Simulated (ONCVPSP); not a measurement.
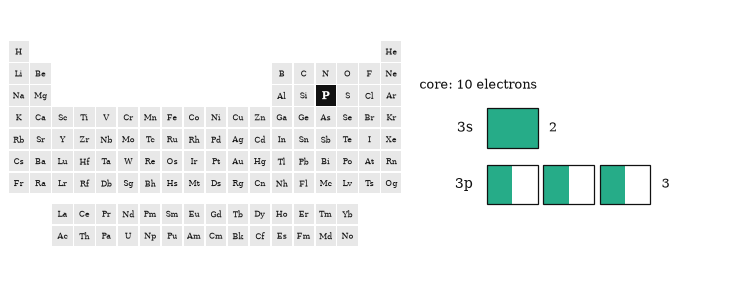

*Left, the place of phosphorus in the periodic table; right, the valence shells of the reference configuration: a box for each of the 2l + 1 orbitals, shaded by the share of the shell that is filled, with the electron count at the right.*

**Pseudopotential generation, with input and output: P**

- system: phosphorus (P, Z = 15), core [Ne], reference valence 3s2 3p3, valence charge 5.
- method: ONCV potential, PBE, fully relativistic, made with ONCVPSP 4.0.1

Input file:
```
# ATOM AND REFERENCE CONFIGURATION
# atsym  z   nc   nv     iexc    psfile
  P 15.00    3    2        4      upf
#
#   n    l    f
    1    0    2.00
    2    0    2.00
    2    1    6.00
    3    0    2.00
    3    1    3.00
#
# PSEUDOPOTENTIAL AND OPTIMIZATION
# lmax
    2
#
#   l,   rc,      ep,       ncon, nbas, qcut
    0    1.70    0.00    4    7    4.30
    1    1.55    0.00    5    9    5.40
    2    1.45    0.02    4    8    7.20
#
# LOCAL POTENTIAL
# lloc, lpopt,  rc(5),   dvloc0
    2    5    1.45    0.00
#
# VANDERBILT-KLEINMAN-BYLANDER PROJECTORs
# l, nproj, debl
    0    2    2.80
    1    3    1.50
    2    0    2.60
#
# MODEL CORE CHARGE
# icmod, fcfact, rcfact
    3    6.00    1.80
#
# LOG DERIVATIVE ANALYSIS
# epsh1, epsh2, depsh
   -2.00    5.00    0.02
#
# OUTPUT GRID
# rlmax, drl
    6.00    0.01
#
# TEST CONFIGURATIONS
# ncnf
    4
# nvcnf
#   n    l    f
    2
    3    0    2.00
    3    1    2.00
#
    2
    3    0    2.00
    3    1    1.00
#
    2
    3    0    2.00
    3    1    0.00
#
    2
    3    0    2.00
    3    1    2.50
#
```

Hardware: 1 CPU thread, shared host.

Command:
```bash
oncvpspr.x < P.dat > P.out
```

The program's output (extracts):
```
ONCVPSP  (Optimized Norm-Conservinng Vanderbilt PSeudopotential)
relativistic version 4.0.1

#   n    l    f        energy (Ha)
    1    0    2.00    -7.6585407D+01
    2    0    2.00    -6.3934089D+00
    2    1    6.00    -4.5631294D+00    -4.5968269D+00
    3    0    2.00    -5.1333982D-01
    3    1    3.00    -2.0170695D-01    -2.0367347D-01

Reference configufation results
  iterations    26
  all-electron total energy (Ha)   -3.41902775D+02

Begin loop to  construct optimized pseudo wave functions
and semi-local pseudopoentials for all angular momenta

   Wellstate for l =  0  n =  5 kap= -1
     eigenvalue =   2.2867
     asymptotic potential =   2.7867
     half-point radius =  3.5121

Calculating optimized projector #   1

 for l=   0

    Fraction of norm inside rc  0.448629
    Optimizing pswf for qcut=   4.31 a_B^-1,  ecut=   9.29 Ha
    Residual kinetic energy error=  1.19D-03 Ha

    Energy error per electron        Cutoff
         Ha          eV             Ha
         0.01000     0.27211        6.36
         0.00100     0.02721        9.72
         0.00010     0.00272       33.90
         0.00001     0.00027       42.42

Calculating optimized projector #   2

 for l=   0

    Fraction of norm inside rc  0.104144
    Optimizing pswf for qcut=   4.31 a_B^-1,  ecut=   9.29 Ha
    Residual kinetic energy error=  5.29D-03 Ha

    Energy error per electron        Cutoff
         Ha          eV             Ha
         0.01000     0.27211        8.59
         0.00100     0.02721       15.31
         0.00010     0.00272       36.53
         0.00001     0.00027       46.09

   Wellstate for l =  1  n =  4 kap= -2
     eigenvalue =   1.2983
     asymptotic potential =   1.7983
     half-point radius =  3.0557

   Wellstate for l =  1  n =  5 kap= -2
     eigenvalue =   2.7983
     asymptotic potential =   3.2983
     half-point radius =  3.3403

Calculating optimized projector #   1

 for l=   1

    Fraction of norm inside rc  0.212058
    Optimizing pswf for qcut=   5.39 a_B^-1,  ecut=  14.53 Ha
    Residual kinetic energy error=  1.15D-04 Ha

    Energy error per electron        Cutoff
         Ha          eV             Ha
         0.01000     0.27211        2.96
         0.00100     0.02721        4.42
         0.00010     0.00272       20.24
         0.00001     0.00027      100.00

Calculating optimized projector #   2

 for l=   1

    Fraction of norm inside rc  0.206723
    Optimizing pswf for qcut=   5.39 a_B^-1,  ecut=  14.53 Ha
    Residual kinetic energy error=  7.50D-03 Ha

    Energy error per electron        Cutoff
         Ha          eV             Ha
         0.01000     0.27211        5.80
         0.00100     0.02721      100.78
         0.00010     0.00272      135.19
         0.00001     0.00027      148.69

Calculating optimized projector #   3

 for l=   1

    Fraction of norm inside rc  0.115113
    Optimizing pswf for qcut=   5.39 a_B^-1,  ecut=  14.53 Ha
    Residual kinetic energy error=  6.03D-03 Ha

    Energy error per electron        Cutoff
         Ha          eV             Ha
         0.01000     0.27211        7.17
         0.00100     0.02721      144.95
         0.00010     0.00272      174.51
         0.00001     0.00027      189.20

   Wellstate for l =  1  n =  4 kap=  1
     eigenvalue =   1.2963

   Wellstate for l =  1  n =  5 kap=  1
     eigenvalue =   2.7957

Calculating optimized projector #   1

 for l=   1

    Fraction of norm inside rc  0.214647
    Optimizing pswf for qcut=   5.39 a_B^-1,  ecut=  14.53 Ha
    Residual kinetic energy error=  1.03D-04 Ha

    Energy error per electron        Cutoff
         Ha          eV             Ha
         0.01000     0.27211        2.99
         0.00100     0.02721        4.46
         0.00010     0.00272       16.68
         0.00001     0.00027       99.31

Calculating optimized projector #   2

 for l=   1

    Fraction of norm inside rc  0.207308
    Optimizing pswf for qcut=   5.39 a_B^-1,  ecut=  14.53 Ha
    Residual kinetic energy error=  7.00D-03 Ha

    Energy error per electron        Cutoff
         Ha          eV             Ha
         0.01000     0.27211        5.70
         0.00100     0.02721       92.56
         0.00010     0.00272      134.77
         0.00001     0.00027      148.44

Calculating optimized projector #   3

 for l=   1

    Fraction of norm inside rc  0.115187
    Optimizing pswf for qcut=   5.39 a_B^-1,  ecut=  14.53 Ha
    Residual kinetic energy error=  5.62D-03 Ha

    Energy error per electron        Cutoff
         Ha          eV             Ha
         0.01000     0.27211        7.04
         0.00100     0.02721      144.53
         0.00010     0.00272      174.34
         0.00001     0.00027      189.04

   Wellstate for l =  2  n =  3 kap= -3
     eigenvalue =   0.0200
     asymptotic potential =   0.5200
     half-point radius = 84.0173

Calculating optimized projector #   1

 for l=   2

    Fraction of norm inside rc  0.000097
    Optimizing pswf for qcut=   7.20 a_B^-1,  ecut=  25.90 Ha
    Residual kinetic energy error=  1.24D-04 Ha

    Energy error per electron        Cutoff
         Ha          eV             Ha
         0.01000     0.27211        0.01
         0.00100     0.02721        0.33
         0.00010     0.00272       62.61

   Wellstate for l =  2  n =  3 kap=  2
     eigenvalue =   0.0200

Calculating optimized projector #   1

 for l=   2

    Fraction of norm inside rc  0.000098
    Optimizing pswf for qcut=   7.20 a_B^-1,  ecut=  25.90 Ha
    Residual kinetic energy error=  1.24D-04 Ha

    Energy error per electron        Cutoff
         Ha          eV             Ha
         0.01000     0.27211        0.01
         0.00100     0.02721        0.33
         0.00010     0.00272       62.60

Construct Vanderbilt / Kleinmman-Bylander projectors

B matrix Hermiticity error, ll=  0  kap= -1
   1   2   -1.4723D-04

  Orthonormal projector coefficients  8.2865E+00  1.3341E+00

B matrix Hermiticity error, ll=  1  kap= -2
   1   2    7.1176D-05
   1   3   -1.2821D-04
   2   3    8.1852D-05

  Orthonormal projector coefficients -7.2979E+01  8.2365E+00  2.0046E+00

B matrix Hermiticity error, ll=  1  kap=  1
   1   2    7.1593D-05
   1   3   -1.2889D-04
   2   3    8.2068D-05

  Orthonormal projector coefficients -7.2933E+01  8.0462E+00  1.9934E+00

 Orthonormal scalar projector coefficients, l =  1
 -7.2962E+01  8.1719E+00  2.0006E+00  4.0482E-04 -3.2584E-04  2.4723E-05

 Orthonormal spin-orbit projector coefficients, l =  1
  4.9035E-01 -4.5305E-01  8.5369E-02 -2.6207E-02  1.1986E-02 -5.2238E-03

 Orthonormal scalar projector coefficients, l =  2

 Orthonormal spin-orbit projector coefficients, l =  2

Model core correction analysis
  based on d2Exc/dn_idn_j

d2excae - all-electron derivatives

   -2.968154D-02   -2.315505D-02
   -2.315578D-02   -2.137411D-02

d2excps - pseudofunction derivatives with no core correction

   -3.831442D-02   -2.991550D-02
   -2.991759D-02   -2.758540D-02

rms 2nd derivative error    7.150744E-03

rmatch, rhocmatch    1.0471    1.1523

Teter function model core charge with specified parameters

d2excps - pseudofunction derivatives with core correction

   -2.811115D-02   -2.391190D-02
   -2.391186D-02   -2.403309D-02

rms 2nd derivative error    1.634077E-03

Pseudoatom total energy   -6.534368

Diagnostic tests using Vanderbilt-Kleinman-Bylander pseudopotentials
  relativistic with J = L +/- 1/2 projectors

   l  kap   rcore       rmatch      e in        delta e    norm test   slope test

   0  -1   1.7100854   1.7620073  -0.5133398  -0.0000033   1.0000278   1.0000473
   0  -1   1.7100854   1.7620073   2.2866602   0.0000090   1.0002316   1.0002316

   1  -2   1.5539967   1.6011794  -0.2017069  -0.0000013   1.0000213   1.0000016
   1   1   1.5539967   1.6011794  -0.2036735   0.0000074   1.0000299   1.0000357
   1  -2   1.5539967   1.6011794   1.2982931   0.0000075   1.0001448   1.0001448
   1   1   1.5539967   1.6011794   1.2956521   0.0000083   1.0001454   1.0001454
   1  -2   1.5539967   1.6011794   2.7982931   0.0000010   1.0002132   1.0002132
   1   1   1.5539967   1.6011794   2.7961253   0.0000010   1.0002132   1.0002132

   2  -3   1.4550312   1.4992091   0.0200000  -0.0001880   1.0000410   1.0000410
   2   2   1.4550312   1.4992091   0.0199999   0.0002957   0.9999409   0.9999409

Diagnostic tests using Vanderbilt-Kleinman-Bylander pseudopotentials
  relativistic with scalar and spin-orbit non-local projectors

   l  kap   rcore       rmatch      e in        delta e    norm test   slope test

   0  -1   1.7100854   1.7620073  -0.5133398  -0.0000033   1.0000278   1.0000473
   0  -1   1.7100854   1.7620073   2.2866602   0.0000090   1.0002316   1.0002316

   1  -2   1.5539967   1.6011794  -0.2017069   0.0000058   1.0000343   0.9999135
   1   1   1.5539967   1.6011794  -0.2036735   0.0000146   1.0000428   0.9999446
   1  -2   1.5539967   1.6011794   1.2982931   0.0000357   1.0001478   1.0001478
   1   1   1.5539967   1.6011794   1.2956521   0.0000363   1.0001485   1.0001485
   1  -2   1.5539967   1.6011794   2.7982931   0.0000135   1.0002199   1.0002199
   1   1   1.5539967   1.6011794   2.7961253   0.0000131   1.0002200   1.0002200

   2  -3   1.4550312   1.4992091   0.0200000  -0.0001880   1.0000410   1.0000410
   2   2   1.4550312   1.4992091   0.0199999   0.0002957   0.9999409   0.9999409

Ghost test for J = L + 1/2

 Testing for bound ghosts
   n   l    E NL Schr. Eq   E Basis Diag.   E Cutoff

   1   0       -0.513343       -0.510169     63.94

       1                       -3.476344    206.14  WARNING - GHOST(-)
   2   1       -0.201708       -0.172756    206.14

 Testing for highly-localized positive-energy ghosts
       l    <radius>/rc     E Basis Diag.   E Cutoff

       0        0.680245        6.255138     63.94  WARNING - GHOST(+)

       1        0.815854       32.125672    206.14  WARNING - GHOST(+)

       1        0.549496       59.754358    206.14  WARNING - GHOST(+)

       1        0.245965       97.185330    206.14  WARNING - GHOST(+)

Ghost test for J = L - 1/2

 Testing for bound ghosts
   n   l    E NL Schr. Eq   E Basis Diag.   E Cutoff

   1   0       -0.513343       -0.510169     63.94

       1                       -3.468436    206.14  WARNING - GHOST(-)
   2   1       -0.203666       -0.175160    206.14

 Testing for highly-localized positive-energy ghosts
       l    <radius>/rc     E Basis Diag.   E Cutoff

       0        0.680245        6.255138     63.94  WARNING - GHOST(+)

       1        0.821901       32.300503    206.14  WARNING - GHOST(+)

       1        0.587436       59.923291    206.14  WARNING - GHOST(+)

       1        0.248513       97.225687    206.14  WARNING - GHOST(+)

Test configuration 0

   n   l kap    f        eae           eps        diff
   1   0  -1  2.0000  -76.58540675
   2   0  -1  2.0000   -6.39340888
   2   1  -2  4.0000   -4.56312943
   2   1   1  2.0000   -4.59682692
   3   0  -1  2.0000   -0.51333982   -0.51334313   -3.31E-06
   3   1  -2  2.0000   -0.20170695   -0.20170827   -1.32E-06
   3   1   1  1.0000   -0.20367347   -0.20366610    7.37E-06

    Total energies and differences
      AE_ref= -3.41902775E+02  AE_tst= -3.41902775E+02  dif=  0.00E+00
      PS_ref= -6.53436818E+00  PS_tst= -6.53436818E+00  dif= -5.33E-15
      PSP excitation error=  5.33E-15

Test configuration 1

   n   l kap    f        eae           eps        diff
   1   0  -1  2.0000  -76.98404508
   2   0  -1  2.0000   -6.78418698
   2   1  -2  4.0000   -4.95464328
   2   1   1  2.0000   -4.98838080
   3   0  -1  2.0000   -0.85575118   -0.85653154   -7.80E-04
   3   1  -2  1.3333   -0.52156699   -0.52219590   -6.29E-04
   3   1   1  0.6667   -0.52398241   -0.52460254   -6.20E-04

    Total energies and differences
      AE_ref= -3.41902775E+02  AE_tst= -3.41545218E+02  dif=  3.58E-01
      PS_ref= -6.53436818E+00  PS_tst= -6.17660487E+00  dif=  3.58E-01
      PSP excitation error= -2.06E-04

Test configuration 2

   n   l kap    f        eae           eps        diff
   1   0  -1  2.0000  -77.47498589
   2   0  -1  2.0000   -7.25828404
   2   1  -2  4.0000   -5.43021171
   2   1   1  2.0000   -5.46403561
   3   0  -1  2.0000   -1.24781924   -1.25189307   -4.07E-03
   3   1  -2  0.6667   -0.89108617   -0.89476947   -3.68E-03
   3   1   1  0.3333   -0.89399433   -0.89766791   -3.67E-03

    Total energies and differences
      AE_ref= -3.41902775E+02  AE_tst= -3.40841573E+02  dif=  1.06E+00
      PS_ref= -6.53436818E+00  PS_tst= -5.47112180E+00  dif=  1.06E+00
      PSP excitation error= -2.04E-03

Test configuration 3

   n   l kap    f        eae           eps        diff
   1   0  -1  2.0000  -78.04890222
   2   0  -1  2.0000   -7.80465076
   2   1  -2  4.0000   -5.97891885
   2   1   1  2.0000   -6.01288430
   3   0  -1  2.0000   -1.67618289   -1.68922039   -1.30E-02
   3   1  -2  0.0000   -1.29787367   -1.29787367    0.00E+00
   3   1   1  0.0000   -1.30132637   -1.30132637    0.00E+00

    Total energies and differences
      AE_ref= -3.41902775E+02  AE_tst= -3.39748673E+02  dif=  2.15E+00
      PS_ref= -6.53436818E+00  PS_tst= -4.37080514E+00  dif=  2.16E+00
      PSP excitation error= -9.46E-03

Test configuration 4

   n   l kap    f        eae           eps        diff
   1   0  -1  2.0000  -76.77227092
   2   0  -1  2.0000   -6.57734520
   2   1  -2  4.0000   -4.74735039
   2   1   1  2.0000   -4.78106272
   3   0  -1  2.0000   -0.67723199   -0.67744491   -2.13E-04
   3   1  -2  1.6667   -0.35443449   -0.35459064   -1.56E-04
   3   1   1  0.8333   -0.35662029   -0.35676748   -1.47E-04

    Total energies and differences
      AE_ref= -3.41902775E+02  AE_tst= -3.41764052E+02  dif=  1.39E-01
      PS_ref= -6.53436818E+00  PS_tst= -6.39561551E+00  dif=  1.39E-01
      PSP excitation error= -2.91E-05
```

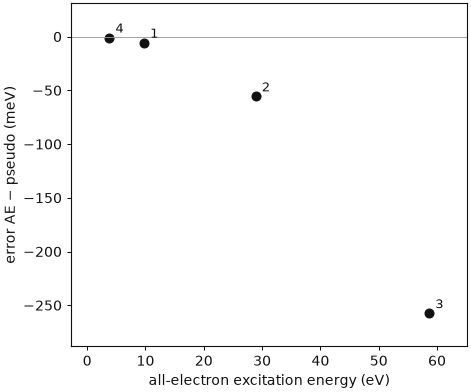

*Errors, all-electron minus pseudo, of the energies of valence configurations relative to the unpolarised reference 3s2 3p3. Points: 1 = 3s2 3p2; 2 = 3s2 3p1; 3 = 3s2 3p0; 4 = 3s2 3p2.5.*

- Worst configuration: 3s2 3p0 (charge +3): the error is -257 meV on an all-electron energy of +58.62 eV relative to the reference, or 0.44 %.
- Errors in meV: 3s2 3p2: -5.6; 3s2 3p1: -56; 3s2 3p0: -257; 3s2 3p2.5: -0.8.
- Configurations within 10 meV and within 50 meV: 2 and 2 of 4. The potential isn't sound: its ghost test gives GHOST(-) flagged for p3/2 at -94.6 eV, p1/2 at -94.4 eV; GHOST(+) flagged for s at 170.2 eV (flags above 300 eV left out).

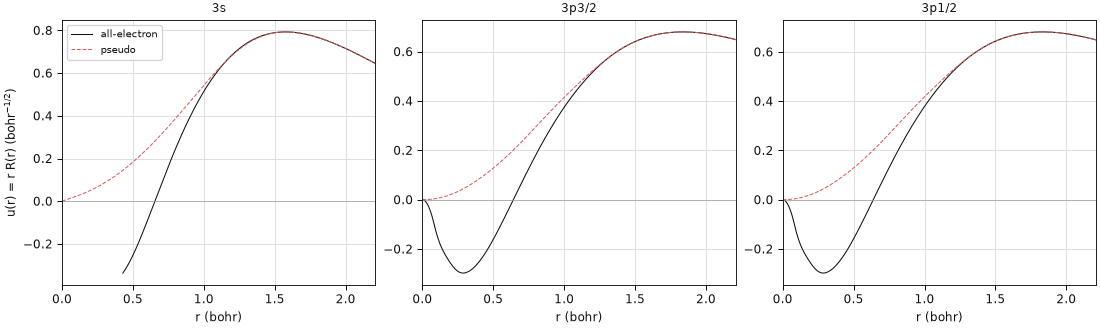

*Pseudo-waves (dashed) against the all-electron radial functions (solid). The innermost oscillations of some all-electron curves aren't drawn. Reference configuration 3s2 3p3.*

- Matching radii: 3s at 1.70 bohr; 3p3/2 at 1.55 bohr; 3p1/2 at 1.55 bohr. The curves merge smoothly, so the plot gives these only roughly.
- Nodes of the pseudo-waves: 3s has no node; 3p3/2 has no node; 3p1/2 has no node.
- Cutoffs needed: 9.7 Ha (loose) and 34 Ha (tight), as the cutoffs at which the residual kinetic energy of the hardest occupied pseudo-wave falls to 1 and 0.1 mHa per electron.

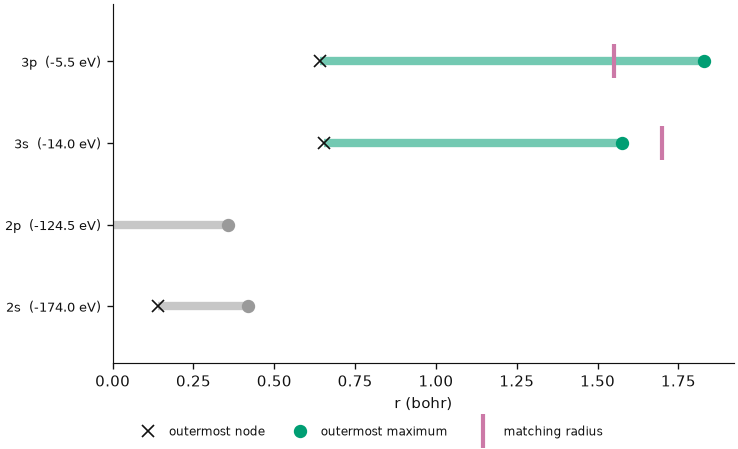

*Outer shells of the all-electron reference atom: each bar runs from the outermost node (or the nucleus) to the outermost maximum of u(r); the tick is the radius chosen for the pseudo-wave. Shells without a tick have no pseudo-wave of their own. Levels, nodes and maxima are from ld1.x, scalar-relativistic.*

- Radii against the shells: 3s: 1.70 bohr, outside the maximum; 3p: 1.55 bohr, between node and maximum.

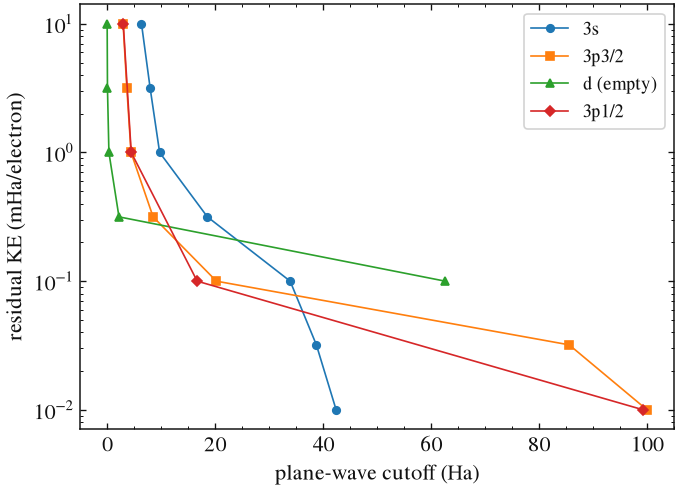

*Residual kinetic energy of the pseudo-waves (the first of each channel, and further valence shells) beyond the plane-wave cutoff, as the generator prints it.*

- Cutoffs for the occupied states: 9.7 Ha for 1 mHa and 34 Ha for 0.1 mHa per electron. The first is set by 3s.
- Hardest wave at 1 mHa per electron: 3s, with rc = 1.70 bohr and qcut = 4.3 1/bohr. The optimisation minimises, but can't always remove, the kinetic energy above qcut²/2 = 9.2 Ha, and a larger rc would as a rule soften the wave at some cost in transferability.
- Cutoffs for 1 mHa per electron: 3s: 9.7 Ha; 3p1/2: 4.5 Ha; 3p3/2: 4.4 Ha; d (empty): 0.3 Ha.

Summary:

- outcome: generated, with a ghost state
- cutoffs needed: 9.7 Ha and 34 Ha (the cutoffs at which the residual kinetic energy of the hardest occupied pseudo-wave falls to 1 and 0.1 mHa per electron)
- ghost test: GHOST(-) flagged for p3/2 at -94.6 eV, p1/2 at -94.4 eV; GHOST(+) flagged for s at 170.2 eV (flags above 300 eV left out)
- largest excitation error: -257 meV (all-electron minus pseudo) for 3s2 3p0, out of 4 test configurations
- rms error of d²Exc/dni dnj: 7.15 mHa without and 1.63 mHa with the model core
- range over which the phases arctan(r R′/R) at the test radius agree within 0.05 rad (a looser test near the poles than one of phase shifts): s: up to about 4.1 Ha; p3/2: over the whole range computed; p1/2: over the whole range computed; d5/2: up to about 4.1 Ha; d3/2: up to about 4.1 Ha; f7/2: not judged, local potential alone; f5/2: not judged, local potential alone
- wall time: 6.8 s

Remarks:

The potential has a bound ghost state, so it can't be used as it stands.
